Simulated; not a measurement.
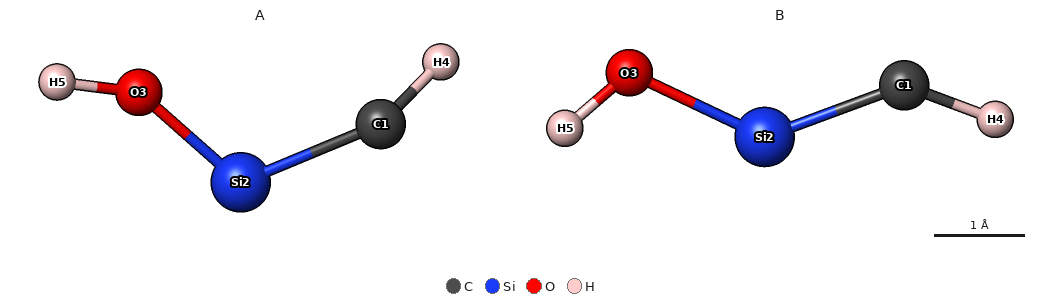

Two geometries of CH₂OSi, drawn at one scale. One is the start of a relaxation, the other its converged end. The picture is a ball-and-stick view, seen at a tilt.

Theory: RKS PBE-D4/def2-SVP. (force threshold 0.03 eV/Å; at most 250 steps)

Which one is relaxed?

Answer. Structure B is the relaxed one. The atom that moves furthest after the best rigid fit is H4 (0.75 Å). By element the largest moves are H 0.75 Å, Si 0.52 Å, C 0.48 Å, O 0.40 Å. Near-neighbour distances that change, for instance: Si2–O3 1.530 → 1.676 Å, C1–Si2 1.781 → 1.675 Å, C1–H4 1.091 → 1.102 Å, O3–H5 0.970 → 0.975 Å. Among the angles between lasting bonds that change: Si2–O3–H5 145.2° → 114.4°, C1–Si2–O3 111.4° → 132.5°, Si2–C1–H4 128.3° → 135.1°. Among other motions, groups turn about C1–Si2 by about 90°. After 7 accepted moves (9 points after the start) the energy has fallen by 129.7 kJ/mol. The largest force component goes from 4.5 to 0.016 eV/Å. The line search rejected the trial steps at points 6, 8 of the run, counted from 0. Cost: 8 s on 2 threads of Arm Neoverse V1 (shared host).
